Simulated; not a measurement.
**Single-point calculation of GaF2**

System: GaF2, multiplicity 2.
Method: CAM-B3LYP/def2-SVP, UKS.

The geometry was optimised with r2SCAN/def2-SVP.

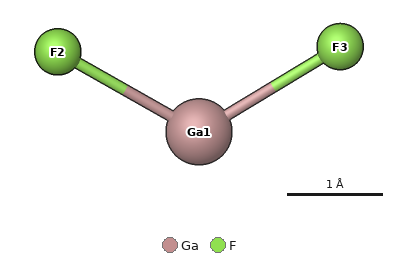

**Figure 1.** The structure as given in the input (ball-and-stick view, seen at a tilt; atoms are numbered from 1 in the order of the input). Sticks mark near contacts. Bond lengths as drawn: F–Ga 1.76 Å.

### Input file
```yaml
basis:
  gaussian:
    orbitals: def2-SVP
crystal:
  periodic: [false, false, false]
  atoms:
    - {symbol: Ga, position_ang: [0.283863, -0.714345, 0.041937]}
    - {symbol: F, position_ang: [1.700048, -1.095351, 1.009977]}
    - {symbol: F, position_ang: [-0.470011, -2.074904, -0.775614]}
magnetization:
  spin_polarized: true
  initial_magnetization: 1
hamiltonian:
  xc: {name: CAM-B3LYP}
total_charge: 0
```

Hardware: 1 thread of Arm Neoverse V2, 24 GiB of memory available, shared host.

Launched with:
```bash
dft run job.yaml --threads 1 --pin off --max-ram 3480MiB --events-out events.jsonl --progress --plain --runs-dir runs
```

### Output
```
Functional definition: CAM-B3LYP
  name "CAM-B3LYP"
  parameter alpha = 0.19
  parameter beta = 0.46
  parameter omega = 0.33/bohr
  parameter ac = 0.81
  exchange = (1 - alpha - beta)*b88_x + beta*b88_x_sr(omega) + alpha*exact_x + beta*exact_x_lr(omega)
  correlation = (1 - ac)*vwn5_c + ac*lyp_c
573 factors; integrals over basis functions are off by at most 4.7e-4 eV
140 factors; integrals over basis functions are off by at most 7.2e-6 eV
mean field evaluation 1: about -57799.1832 eV, gradient 3.6e1 eV
mean field evaluation 2: about -57792.0672 eV, gradient 6.2e1 eV
mean field evaluation 4: about -57803.7804 eV, gradient 6.5e-1 eV
mean field evaluation 8: about -57803.7979 eV, gradient 1.8e-2 eV
mean field evaluation 16: about -57803.7979 eV, gradient 3.3e-5 eV
mean field -57803.79791330 eV, -2124.2503924923 hartree, gradient 3.3e-5 eV, S^2 0.752585; 0 other end points of the search recorded, 0 dependent functions left out
reference -57803.79800361 eV, -2124.2503958112 hartree; 25, 24 occupied and 35, 36 virtual orbitals, 573 factors
Total energy: -57803.79800361 eV, -2124.2503958112 hartree
```

### Results in brief

| quantity | value |
| --- | --- |
| outcome | converged |
| total energy | −2124.250396 hartree |
| basis functions | 60 |
| ⟨S²⟩ | 0.753 |
| SCF solution under orbital rotations | stable |
| wall time | 2.2 s |
| peak memory | 0.15 GiB |
